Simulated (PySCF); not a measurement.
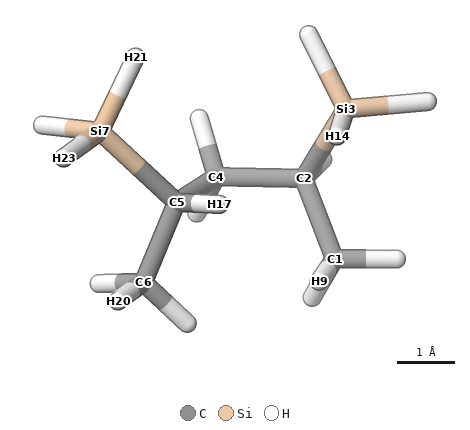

Fig. 1: The input geometry (stick view, seen at a tilt; atoms are numbered from 1 in the order of the input).

**NMR shielding calculation, with input and output: C5H16Si2**

The run: NMR shielding calculation of C5H16Si2. Method and program: GIAO PBE0/pcSseg-1 NMR shielding, non-relativistic, gas phase (PySCF 2.14.0).

The geometry comes from this level: GFN2-xTB. Figures and captions count atoms from 1; the log counts them from 0 in places.

## Input
```
{"job": {"xc": "PBE0", "basis": "pcSseg-1", "kind": "nmr", "pop": false}, "charge": 0, "multiplicity": 1}
C      1.577352    -1.643691    -0.075932
C      1.377685    -0.260401    -0.691182
Si     2.238148     1.098282     0.340400
C     -0.099792     0.039375    -0.971305
C     -1.004384     0.092842     0.273612
C     -1.862174    -1.167125     0.393175
Si    -2.091108     1.661137     0.280390
H      2.638367    -1.867074     0.020541
H      1.133166    -1.702274     0.915149
H      1.124396    -2.414093    -0.700562
H      1.874682    -0.273249    -1.670915
H      1.903928     2.410822    -0.214478
H      3.685429     0.879098     0.259908
H      1.847510     1.046322     1.751339
H     -0.492686    -0.720898    -1.654226
H     -0.143094     0.991402    -1.509588
H     -0.362744     0.131775     1.159516
H     -2.543622    -1.249781    -0.452057
H     -1.246069    -2.064545     0.418307
H     -2.458030    -1.141313     1.303936
H     -1.222524     2.839883     0.270111
H     -2.942483     1.668530    -0.912591
H     -2.936703     1.671960     1.476531
```

The first line tells a small driver script what to run in PySCF; the rest is the geometry in Å.

Machine: 1 CPU thread, shared host.

Launch command:
```bash
OMP_NUM_THREADS=1 python <driver script> task.json out
```

## Log
```
coarse grid: 18600 points
cycle   1  E = -778.4909312819  dE =  2.336e-01  |g| = 4.303e-01  |ddm| = 4.026e+00
cycle   2  E = -778.4659145846  dE =  2.502e-02  |g| = 5.315e-01  |ddm| = 9.076e-01
cycle   3  E = -778.5410302317  dE = -7.512e-02  |g| = 4.852e-02  |ddm| = 5.645e-01
cycle   4  E = -778.5415274906  dE = -4.973e-04  |g| = 2.044e-02  |ddm| = 7.009e-02
cycle   5  E = -778.5416230700  dE = -9.558e-05  |g| = 5.364e-03  |ddm| = 2.092e-02
cycle   6  E = -778.5416297827  dE = -6.713e-06  |g| = 7.896e-04  |ddm| = 6.201e-03
final grid: 165848 points
cycle   7  E = -778.5840042961  dE = -5.733e-05  |g| = 8.732e-03  |ddm| = 3.967e-02
cycle   8  E = -778.5839924511  dE =  1.184e-05  |g| = 1.097e-02  |ddm| = 1.805e-02
cycle   9  E = -778.5840241144  dE = -3.166e-05  |g| = 7.801e-04  |ddm| = 1.067e-02
cycle  10  E = -778.5840242501  dE = -1.357e-07  |g| = 2.357e-04  |ddm| = 1.063e-03
cycle  11  E = -778.5840242627  dE = -1.255e-08  |g| = 6.284e-05  |ddm| = 2.284e-04
cycle  12  E = -778.5840242636  dE = -9.527e-10  |g| = 1.198e-05  |ddm| = 8.463e-05
```

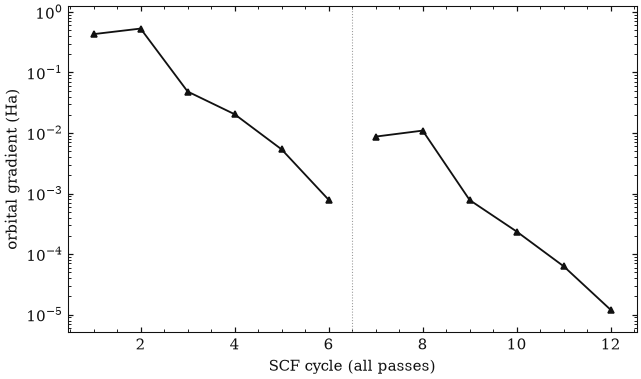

Fig. 2: Convergence of the self-consistent field: orbital gradient against the SCF cycle. The dotted line marks the change from a coarse to the final integration grid. The first 6 cycles use a coarse grid, the final grid takes over at cycle 7, and the field converges after 12 cycles in all.

```
converged SCF energy = -778.5840242636

GIAO shielding tensors (ppm)
atom      isotropic    diamagn.    paramagn.     s11        s22        s33       span
  0 C      168.613     248.214     -79.601    153.425    166.827    185.589     32.165
  1 C      164.710     250.361     -85.651    156.055    157.854    180.220     24.164
  2 Si     414.912     880.870    -465.958    378.314    395.325    471.097     92.783
  3 C      146.139     249.364    -103.225    133.578    148.628    156.211     22.633
  4 C      172.877     251.987     -79.110    158.554    176.139    183.938     25.384
  5 C      163.515     246.783     -83.268    145.910    158.525    186.110     40.200
  6 Si     410.046     881.294    -471.248    371.825    387.209    471.104     99.279
  7 H       30.414      29.610       0.805     25.241     28.329     37.673     12.433
  8 H       30.445      32.081      -1.636     26.762     30.082     34.491      7.729
  9 H       30.538      30.840      -0.302     26.234     28.121     37.259     11.025
 10 H       30.275      32.073      -1.799     25.960     27.660     37.204     11.243
 11 H       27.936      30.366      -2.430     24.128     26.474     33.207      9.079
 12 H       27.984      29.739      -1.755     24.391     25.679     33.882      9.490
 13 H       27.924      30.301      -2.376     24.621     27.299     31.853      7.233
 14 H       30.365      34.364      -3.998     25.809     30.435     34.851      9.042
 15 H       29.821      34.588      -4.767     24.705     30.703     34.055      9.350
 16 H       30.839      35.257      -4.419     26.757     30.421     35.339      8.581
 17 H       30.779      30.917      -0.138     27.062     28.505     36.769      9.707
 18 H       30.277      31.392      -1.115     24.511     30.670     35.649     11.138
 19 H       30.514      30.086       0.427     25.609     27.842     38.091     12.482
 20 H       27.859      30.344      -2.485     23.673     27.172     32.731      9.058
 21 H       28.088      30.131      -2.042     24.942     26.252     33.072      8.130
 22 H       27.905      29.691      -1.786     24.291     25.577     33.847      9.556
```

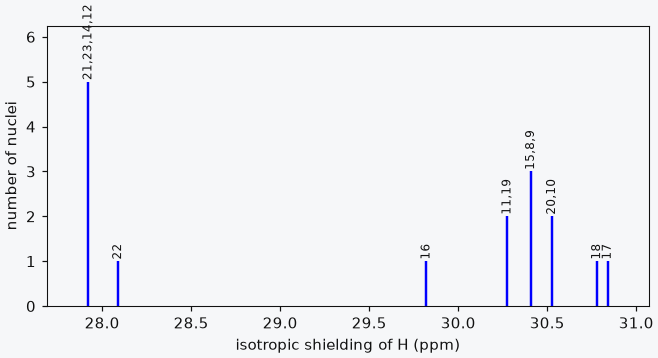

Fig. 3: Isotropic shieldings of the hydrogen nuclei in this fixed geometry, labelled by atom number; shielding grows to the right, so chemical shift grows to the left. The least shielded is H21 (27.9 ppm), the most shielded H17 (30.8 ppm).

## Key numbers

- outcome: converged
- total energy: −778.584024 hartree
- HOMO: −7.98 eV
- LUMO: 0.66 eV
- dipole moment: 1.03 D
- isotropic shielding, C: 146.1 to 172.9 ppm
- isotropic shielding, Si: 410.0 to 414.9 ppm
- isotropic shielding, H: 27.9 to 30.8 ppm
- wall time: 38 s
- peak memory: 1.2 GiB

Hardware: one thread of Arm Neoverse V1. The machine was shared with other jobs.
